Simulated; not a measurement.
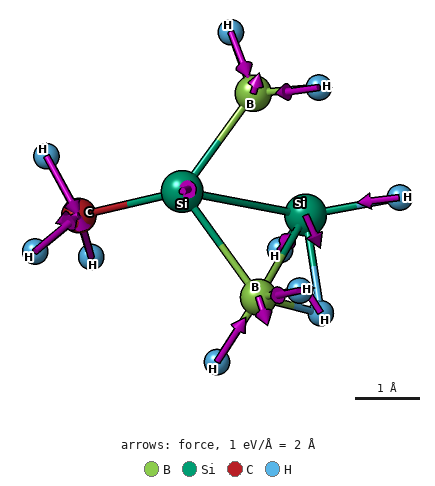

Starting geometry of CH10B2Si2 with the computed forces as purple arrows. Style: ball-and-stick. Shown at a tilt.

The start comes from PBE-D4/def2-SVP.

Level of theory: RKS PBE0-D4/def2-TZVP. Settings: force threshold 0.005 eV/Å; at most 150 steps.

Q: Is this structure relaxed? If not, where do the atoms go?

A: It isn't relaxed: the largest force vector, on an H atom, is 0.56 eV/Å. The final displacements follow the starting forces only in part (cosine between the two patterns 0.41). The energy falls by 1.35 kcal/mol in 9 accepted moves (10 points after the start). The largest force component goes from 0.53 to 0.003 eV/Å. The line search rejected the trial step at point 3 of the run, counted from 0. The atom that moves furthest after the best rigid fit is an H atom (0.087 Å). Largest moves by element: H 0.087 Å, B 0.036 Å, Si 0.033 Å, C 0.023 Å. Some distances before and after: H–Si 1.728 → 1.680 Å, Si–Si 2.375 → 2.347 Å, B–H 1.220 → 1.200 Å, B–Si 1.931 → 1.911 Å.

A run of the PBE0-D4/def2-TZVP relaxation behind this (15 atoms in its input) took 53 s (wall time) on 4 threads of Arm Neoverse V1. The command was `dft run in.yaml --threads 4 --pin off --events-out ev --progress --plain --max-ram 10444MiB`. The host was shared, so the time is rough. The program was a development build.
